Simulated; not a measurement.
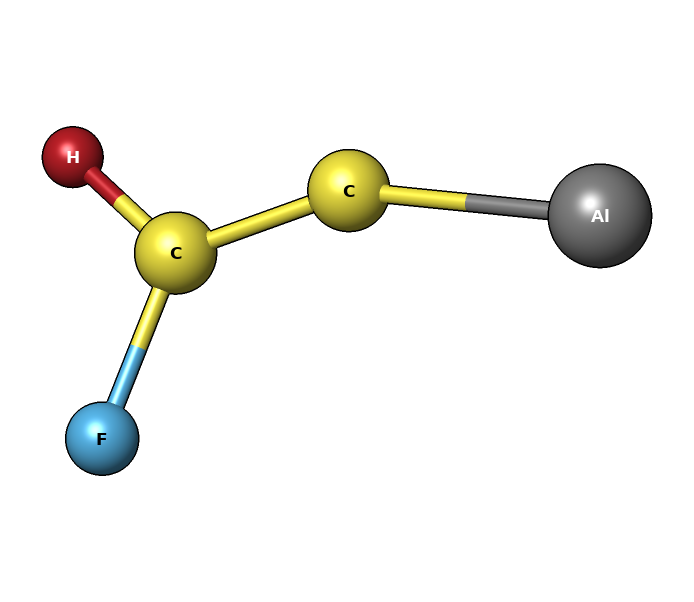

Rendered structure (ball-and-stick style).

State: neutral, doublet. The computed structure is the end point of a PBE-D4/def2-SVP optimisation. No frequency run is at hand to confirm it as a minimum.

> Give the formula.

C₂HAlF, 5 atoms: 2 carbon, 1 hydrogen, 1 aluminium and 1 fluorine.

> How many atoms are distinct by symmetry?

5: 1 C, 1 C, 1 Al, 1 F, 1 H.

> How many bonds of each kind are drawn?

1 C–C, 1 C–Al, 1 C–F, 1 C–H. Sticks follow a distance rule.

Run time: the calculation behind this (5 atoms in its input) needed 26 s (wall time) on 2 threads of Arm Neoverse V1. The host was shared, so the time is rough. The program was a development build.
